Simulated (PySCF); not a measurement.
## Electronic structure of C4H13OPSi2 in real space

Input

```
{"job": {"kind": "nmr", "xc": "PBE0", "basis": "pcSseg-1"}, "charge": 0, "multiplicity": 1}
O      2.332391    -0.746746     1.860169
C      1.609612    -1.440109     0.883631
P      1.462909    -0.430155    -0.686244
C     -0.135845    -1.147746    -1.367572
C     -0.969620     0.026215    -0.788247
Si    -2.377898    -0.460017     0.372067
C      0.181680     0.822151    -0.098142
Si     0.452395     2.577300    -0.716844
H      3.215990    -0.571871     1.514872
H      0.610170    -1.639665     1.301998
H      2.058432    -2.420421     0.621013
H     -0.371856    -2.146201    -0.962996
H     -0.157946    -1.222525    -2.464127
H     -1.431317     0.609587    -1.605159
H     -3.420813    -1.243931    -0.360855
H     -3.000529     0.763103     0.965619
H     -1.839908    -1.308416     1.481723
H      0.150136     0.838076     1.005957
H      1.675952     3.168386    -0.093835
H     -0.728994     3.438385    -0.392002
H      0.619430     2.559300    -2.204187
```

Launched as:

```sh
OMP_NUM_THREADS=1 python probes_run.py task.json out
```

Geometry: PBE0-D3(BJ)/def2-SVP.

The calculation used PBE0/pcSseg-1, SCF density, gas phase, non-relativistic in PySCF.

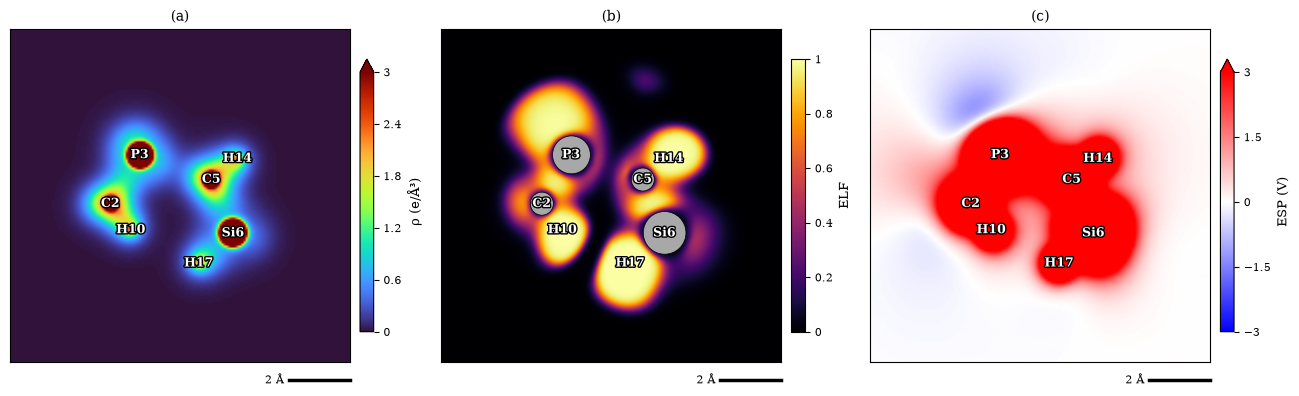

Figure 1. (a) total electron density; (b) electron localisation function; (c) electrostatic potential on the plane of atoms C5, Si6 and H17. Grey discs cover the atomic cores in the ELF map.

Q: What do the fields say about this system?

A:
- Atoms in the plane: C, P, Si and H.
- C–P (1.87 Å): ρ is about 1.1 e/Å³ halfway; the ELF peaks at about 0.95 between the atoms; a shared electron pair.
- C–Si (1.89 Å): ρ is about 0.94 e/Å³ halfway; the ELF peaks at about 0.95 between the atoms (a covalent bond).
- C–H (1.10 Å): ρ at the midpoint is about 2 e/Å³; the ELF climbs to about 1 towards the hydrogen, as it does in any bond to H (an ordinary covalent bond to hydrogen).
- Si–H (1.50 Å): ρ at the midpoint is about 0.77 e/Å³; the ELF climbs to about 1 towards the hydrogen.
- The ELF also peaks beside P3, away from the bonds: lone-pair regions.
- In this plane, outside the dense part of the molecule, the potential is most negative (−1.2 V) near P3.

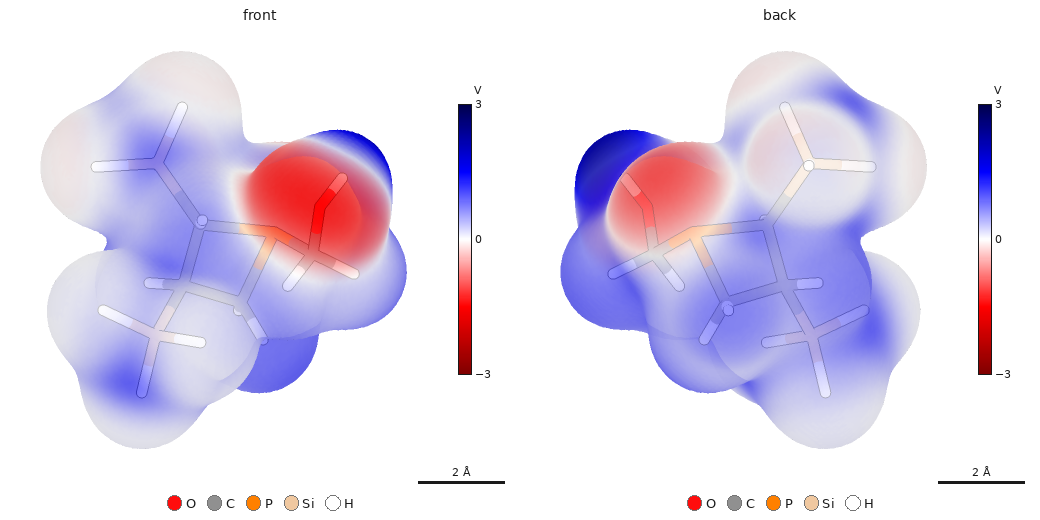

Figure 2. The electrostatic potential painted on the density surface at 0.002 e/bohr³, seen from the front and from behind; red is negative and blue positive.

Q: Which sites attract a positive test charge, and which a negative one?

A: A positive charge is drawn to the negative regions and a negative charge to the positive ones. The most negative region (about −1.5 V, or −35 kcal/mol for a unit charge) lies over O1, the most positive (about +2.2 V, or +51 kcal/mol for a unit charge) over H9. O1 is a likely acceptor of a hydrogen bond.

Q: How polar is the molecule by this calculation?

A: Its dipole moment is 1.45 D.

The PBE0/pcSseg-1 NMR shielding run behind this (21 atoms in its input) took 47 s of wall time on one thread of AMD EPYC 9R14, with a peak memory of 1.1 GiB. The host was shared, so the time is rough.
